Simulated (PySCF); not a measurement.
Geometry relaxation of CF₂Si

System: CF₂Si.
Method: RKS PBE0-D4/def2-TZVP, density fitting (PySCF 2.14.0).

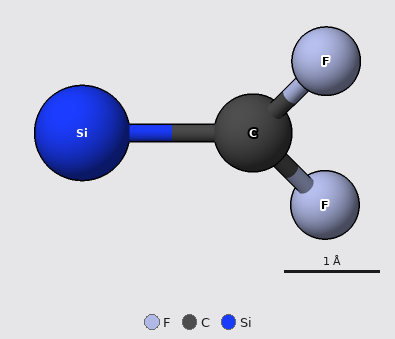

**Figure 1.** The structure as given in the input (ball-and-stick view, seen at an oblique angle). Bond lengths as drawn: C–F 1.34 Å and C–Si 1.80 Å.

### Input
```python
import json, numpy as np
from pyscf import gto, scf, dft, mp, cc
EV, BOHR = 27.211386245988, 0.529177210903
mol = gto.M(atom="""
F 0.937927 -0.427272 1.848085
C 0.541127 -0.591180 0.581701
Si -0.097701 0.721966 -0.466890
F 0.686086 -1.867699 0.212215
""", basis="def2-tzvp", charge=0, spin=0, max_memory=4335, verbose=0)
def mean_field(mol, dm=None):
    mf = dft.RKS(mol, xc="pbe0").density_fit()
    mf.conv_tol = 1e-9; mf.grids.level = 4
    mf.kernel(dm0=dm)
    if not mf.converged: mf = mf.newton().run(mf.mo_coeff, mf.mo_occ)
    assert mf.converged
    return mf
def d4(mol):
    from pyscf.dispersion.dftd4 import DFTD4Dispersion
    real = gto.M(atom=[(mol.atom_pure_symbol(i), mol.atom_coord(i)) for i in range(4)], unit='B', charge=mol.charge, spin=None, basis='def2-svp', verbose=0)
    r = DFTD4Dispersion(real, xc="pbe0", atm=True).get_dispersion(grad=True); return r["energy"], r["gradient"]
def energy_and_gradient(mol, dm=None):
    mf = mean_field(mol, dm); e, g = d4(mol)
    return mf, (mf.e_tot + e) * EV, (mf.nuc_grad_method().kernel()[:4] + g) * EV / BOHR
out = {}
# rational-function steps on a BFGS-updated Hessian; the first Hessian (eV/A^2) comes from GFN2-xTB
H = np.load("h0.npy"); x = mol.atom_coords(unit="A").ravel(); dm = old = None; trust = 0.2; steps = []
for it in range(90):
    mol.set_geom_(x.reshape(-1, 3), unit="A"); mf, e, g = energy_and_gradient(mol, dm); g = g.ravel(); dm = mf.make_rdm1()
    print(f"relax step {it + 1}: E = {e:.6f} eV, largest force component {abs(g).max():.4f} eV/A", flush=True); steps.append([e, x.reshape(-1, 3).tolist(), (-g).reshape(-1, 3).tolist()])
    if abs(g).max() < 0.008: out['converged'] = True; break
    if old is not None:
        s, z = x - old[0], g - old[1]
        if s @ z > 1e-8: H = H + np.outer(z, z) / (s @ z) - np.outer(H @ s, H @ s) / (s @ H @ s)
        trust = max(0.03, trust / 2) if e > old[2] + 1e-4 else min(0.35, trust * 1.3)
    w, V = np.linalg.eigh(H); w = np.maximum(abs(w), 0.08); f = V.T @ g; M = np.diag(np.append(w, 0.0)); M[-1, :-1] = M[:-1, -1] = f
    dx = V @ (-f / (w - np.linalg.eigvalsh(M)[0])); big = np.linalg.norm(dx.reshape(-1, 3), axis=1).max(); dx *= min(1, trust / big)
    old = (x, g, e); x = x + dx
out.update(energy=e, forces=steps[-1][2], positions=steps[-1][1], steps=steps)
out['s2'] = mf.spin_square()[0]; out['nelec'] = mol.nelec
print(f"Total energy {out['energy']:.6f} eV, <S^2> {out['s2']:.4f}")
json.dump(out, open("out.json", "w"), default=float)
```

Machine: 2 threads of Arm Neoverse V1, 23 GiB of memory available, shared host.

Launched with:
```bash
OMP_NUM_THREADS=2 python run.py
```

### The program's output
```
relax step 1: E = -14338.364907 eV, largest force component 0.5630 eV/A
relax step 2: E = -14338.383158 eV, largest force component 0.1081 eV/A
relax step 3: E = -14338.382043 eV, largest force component 0.2232 eV/A
relax step 4: E = -14338.381903 eV, largest force component 0.1387 eV/A
relax step 5: E = -14338.384357 eV, largest force component 0.0436 eV/A
relax step 6: E = -14338.384586 eV, largest force component 0.0162 eV/A
relax step 7: E = -14338.384600 eV, largest force component 0.0017 eV/A
```

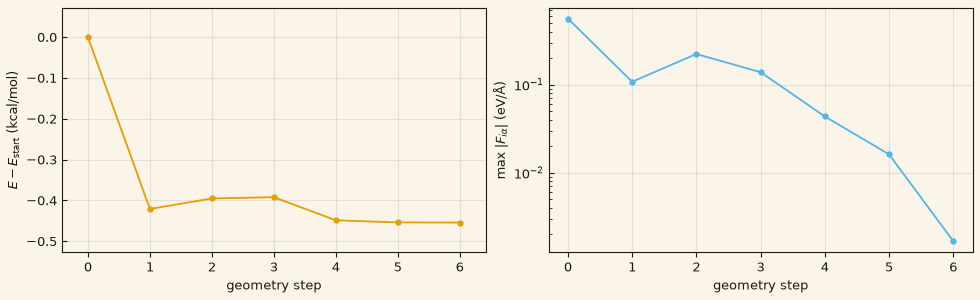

**Figure 2.** Progress of the relaxation, step by step (the first geometry is step 0 here and step 1 in the log).

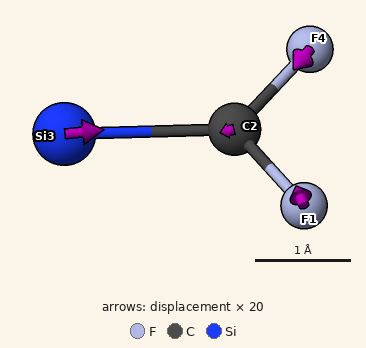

**Figure 3.** The starting structure with the displacements as pink arrows, magnified 20 times (ball-and-stick view, seen at a tilt). The two geometries are laid on each other by the best rigid fit. After 6 geometry steps the energy has fallen by 0.45 kcal/mol. Largest force component: 0.56 eV/Å at the start, 0.0017 eV/Å at the end. Si3 moves most after the best rigid fit: 0.022 Å. Largest moves by element: Si 0.022 Å, F 0.017 Å, C 0.008 Å. Among the contacts that change: C2–Si3 1.798 → 1.768 Å, C2–F4 1.337 → 1.326 Å. (Atoms are counted from 1 in the order of the input.)

```
Total energy -14338.384600 eV, <S^2> 0.0000
```

### Trajectory as extended XYZ (Å, eV, eV/Å), 7 frames, from step=1 to step=7
```
4
Properties=species:S:1:pos:R:3:forces:R:3 step=1 energy=-14338.36491
F     0.9379   -0.4273    1.8481   -0.1342  -0.2105  -0.5318
C     0.5411   -0.5912    0.5817   -0.1281   0.2517  -0.1945
Si   -0.0977    0.7220   -0.4669    0.2736  -0.5630   0.4424
F     0.6861   -1.8677    0.2122   -0.0119   0.5216   0.2835
4
Properties=species:S:1:pos:R:3:forces:R:3 step=2 energy=-14338.38316
F     0.9361   -0.4422    1.8317   -0.0247   0.1055   0.0371
C     0.5329   -0.5840    0.5775    0.0283   0.0320  -0.0213
Si   -0.0918    0.7117   -0.4606    0.0407  -0.1081   0.0896
F     0.6847   -1.8513    0.2228   -0.0451  -0.0295  -0.1061
4
Properties=species:S:1:pos:R:3:forces:R:3 step=3 energy=-14338.38204
F     0.9271   -0.4397    1.8318    0.0895   0.0015   0.0321
C     0.5501   -0.5827    0.5702   -0.2232   0.0138   0.0207
Si   -0.0976    0.7058   -0.4518    0.0521   0.0288  -0.0326
F     0.6714   -1.8520    0.2117    0.0810  -0.0440  -0.0209
4
Properties=species:S:1:pos:R:3:forces:R:3 step=4 energy=-14338.38190
F     0.9323   -0.4359    1.8281   -0.0082  -0.1387   0.0332
C     0.5221   -0.5907    0.5776    0.0796   0.1003  -0.1124
Si   -0.0846    0.7073   -0.4505   -0.0781   0.0790  -0.0564
F     0.6698   -1.8514    0.1957    0.0060  -0.0407   0.1353
4
Properties=species:S:1:pos:R:3:forces:R:3 step=5 energy=-14338.38436
F     0.9301   -0.4479    1.8292   -0.0262   0.0370  -0.0243
C     0.5286   -0.5854    0.5725    0.0436  -0.0298   0.0264
Si   -0.0890    0.7161   -0.4551    0.0080  -0.0337   0.0280
F     0.6714   -1.8521    0.2066   -0.0263   0.0265  -0.0308
4
Properties=species:S:1:pos:R:3:forces:R:3 step=6 energy=-14338.38459
F     0.9261   -0.4456    1.8272    0.0070  -0.0027   0.0042
C     0.5294   -0.5857    0.5701   -0.0162   0.0027  -0.0011
Si   -0.0905    0.7140   -0.4554    0.0022   0.0046  -0.0043
F     0.6653   -1.8520    0.2024    0.0062  -0.0045   0.0005
4
Properties=species:S:1:pos:R:3:forces:R:3 step=7 energy=-14338.38460
F     0.9236   -0.4479    1.8259   -0.0007  -0.0013  -0.0017
C     0.5260   -0.5857    0.5687    0.0002   0.0010   0.0001
Si   -0.0900    0.7166   -0.4561   -0.0001   0.0001   0.0001
F     0.6620   -1.8516    0.1990   -0.0002   0.0003   0.0009
```

### Summary

- outcome: converged
- total energy: −14338.3846 eV
- largest force (length of the vector) at the end: 0.002 eV/Å
- wall time: 54 s (CPU time 1.7 min)
- peak memory: 1.3 GiB
